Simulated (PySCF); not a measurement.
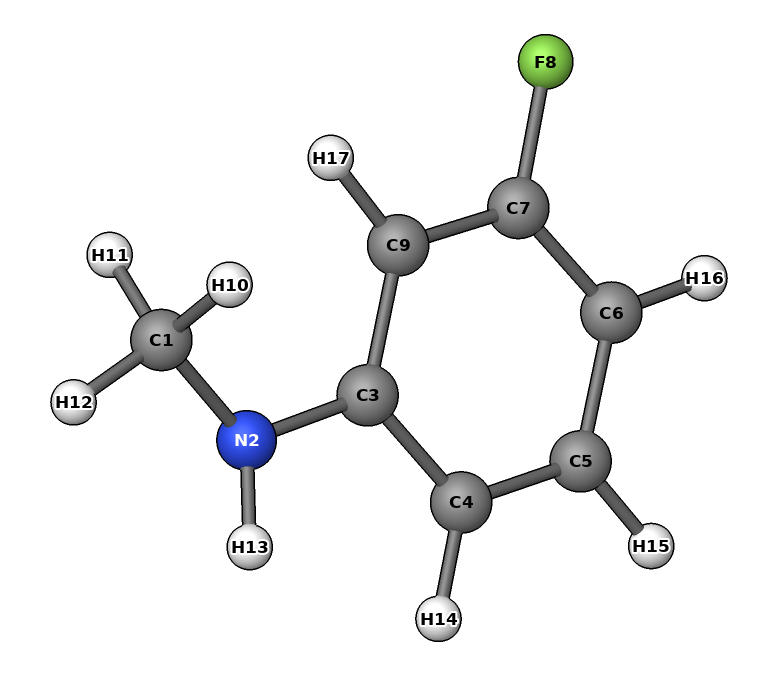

The questions are on isotropic NMR shieldings of the C atoms. Geometry: an end point of a reaction path computed with GFN2-xTB. Properties computed with GIAO PBE0/pcSseg-1 NMR shielding, non-relativistic, gas phase (PySCF 2.14.0).

Give the isotropic NMR shieldings of the C atoms atom by atom.

```json
{"atom": "C1", "σ (ppm)": "155.3"}
{"atom": "C3", "σ (ppm)": "31.8"}
{"atom": "C4", "σ (ppm)": "73.6"}
{"atom": "C5", "σ (ppm)": "51.1"}
{"atom": "C6", "σ (ppm)": "78.9"}
{"atom": "C7", "σ (ppm)": "11.9"}
{"atom": "C9", "σ (ppm)": "87.4"}
```

Time and hardware: the PBE0/pcSseg-1 NMR shielding run behind this (17 atoms in its input) took 32 s (wall time) on one thread of Arm Neoverse V1, with a peak memory of 0.93 GiB. The host was shared with other jobs, which can slow a run.
